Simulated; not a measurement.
**CCSDT/LANL2DZ (accuracy low, nuclear model gaussian, paw set gaussian, start density atoms) run of H2O3 (trioxidane)**

Aim: the vertical electron affinity of H2O3 (trioxidane) at CCSDT/LANL2DZ (accuracy low, nuclear model gaussian, paw set gaussian, start density atoms), from 2 runs. 

The calculation is run with an electronic-structure code.

5 further runs of the same task are left out: 2 for a known fault of the program, 1 that didn't finish, 2 set aside as unsound or not needed.

## Step 1: The system as given

H2O3 has 5 atoms, charge 0, and is taken as a singlet. SMILES: `OOO`. Geometry: relaxed at PBE0-D4/def2-TZVP. This is one conformer, not always the lowest.

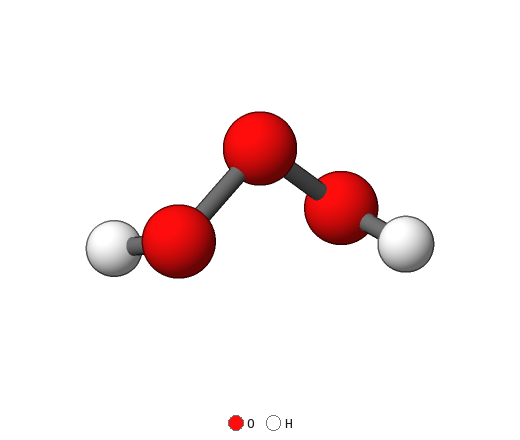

The structure, seen from a chosen angle (oxygen red, hydrogen white).

## Step 2: The energy at CCSDT/LANL2DZ (accuracy low, nuclear model gaussian, paw set gaussian, start density atoms)

Contents of molecule.yaml:

```yaml
crystal:
  periodic: [false, false, false]
  atoms:
    - {symbol: O, position_ang: [-0.181130, 1.089000, -0.266140]}
    - {symbol: O, position_ang: [0.631550, -0.044720, -0.410060]}
    - {symbol: O, position_ang: [0.061330, -1.080520, 0.343910]}
    - {symbol: H, position_ang: [-0.888310, 0.920970, -0.906370]}
    - {symbol: H, position_ang: [0.376540, -0.884730, 1.238650]}
basis:
  gaussian:
    orbitals: LANL2DZ.json
    nuclear_model: gaussian
hamiltonian:
  pseudopotentials: {relativity: none}
correlation:
  method: ccsdt
  electrons: all
accuracy: low
output: {orbitals: {seedname: orbitals}}
```

The basis set LANL2DZ is read from a file made from the Basis Set Exchange's data (not shown).

Started as:

```console
$ dft run molecule.yaml --threads 1 --pin off --max-ram 2610MiB --events-out events.jsonl --progress --plain --runs-dir runs
```

The program printed, shortened:

```text
Warning: RAYON_NUM_THREADS=1 ignored (pool sized by the plan → 1); use --threads N
Functional definition: HF
  name "HF"
[...]
773 factors; integrals over basis functions are off by at most 1.4e-7 eV
[...]
mean field -6136.51786855 eV, -225.5128721879 hartree, gradient 1.7e-6 eV, S^2 0.000000; 0 other end points of the search recorded, 0 dependent functions left out
reference -6136.51786855 eV, -225.5128721879 hartree; 13, 13 occupied and 18, 18 virtual orbitals, 773 factors
second order -9.99376038 eV of doubles, -0.00000000 eV of singles
cycle   1  -9.80955450 eV  change    1.8e-1 eV  update   9.7e-2
[...]
cycle  15  -10.54467288 eV  change   -1.6e-6 eV  update   1.2e-6
Total energy: -6147.06254143 eV, -225.9003817689 hartree
```

Wall time 19 s (1 thread of Arm Neoverse N1, shared host); peak memory 0.21 GiB.

## Step 3: The doublet anion, same level

Edit molecule.yaml of step 2 so:

```diff
@@ -12,2 +12,6 @@
     nuclear_model: gaussian
+total_charge: -1
+magnetization:
+  spin_polarized: false
+  initial_magnetization: 1
 hamiltonian:
```

The basis set LANL2DZ is read from a file made from the Basis Set Exchange's data (not shown).

Started as:

```console
$ dft run molecule.yaml --threads 1 --pin off --max-ram 2610MiB --events-out events.jsonl --progress --plain --runs-dir runs
```

The program printed, shortened:

```text
Warning: RAYON_NUM_THREADS=1 ignored (pool sized by the plan → 1); use --threads N
[... 2 set-up lines as earlier in the session ...]
[...]
777 factors; integrals over basis functions are off by at most 3.4e-8 eV
[...]
mean field -6132.60020221 eV, -225.3689006056 hartree, gradient 2.0e-6 eV, S^2 0.750000; 6 other end points of the search recorded, 0 dependent functions left out
[...]
determinant -6132.60020221 eV, -225.3689006056 hartree, with singles and doubles -6143.04281064 eV, -225.7526593872 hartree
determinant -6130.87858287 eV, -225.3056322616 hartree, with singles and doubles -6141.73015691 eV, -225.7044202521 hartree
reference -6132.60020221 eV, -225.3689006056 hartree; 14, 13 occupied and 17, 18 virtual orbitals, 777 factors
second order -10.15682333 eV of doubles, -0.11571462 eV of singles
cycle   1  -9.95923746 eV  change    3.2e-1 eV  update   1.0e-1
[...]
cycle  20  -10.70885249 eV  change   -2.4e-7 eV  update   1.6e-6
Total energy: -6143.30905471 eV, -225.7624436760 hartree
```

It took 1.7 min on 1 thread of Arm Neoverse N1, shared host; peak memory 0.51 GiB.

## Step 4: Outcome

Level: CCSDT/LANL2DZ (accuracy low, nuclear model gaussian, paw set gaussian, start density atoms).

```
                                           quantity          value
                         singlet H2O3: total energy  -225.90038 Eh
  singlet H2O3: HOMO energy (Hartree–Fock orbitals)      -13.85 eV
  singlet H2O3: LUMO energy (Hartree–Fock orbitals)        5.18 eV
singlet H2O3: HOMO–LUMO gap (Hartree–Fock orbitals)       19.03 eV
                   singlet H2O3: correlation energy     -387.5 mEh
                        singlet H2O3: T1 diagnostic          0.014
                        doublet anion: total energy  -225.76244 Eh
                  doublet anion: correlation energy     -393.5 mEh
   doublet anion: ⟨S²⟩ of the reference determinant          0.750
                       doublet anion: T1 diagnostic          0.024
  vertical electron affinity (to the doublet anion)      -3.753 eV
```

The anion lies 3.75 eV (87 kcal/mol) above the neutral: the electron isn't bound at this level, and such a value depends on the basis. Without diffuse functions anions come out too high. The accuracy setting (singlet H2O3) is loose, so the last digits carry no meaning. The accuracy setting (doublet anion) is loose, so the last digits carry no meaning. The HOMO (doublet anion) lies at positive energy, 9.13 eV: the electron is unbound at this level or held by a compact basis; values depend on the basis.
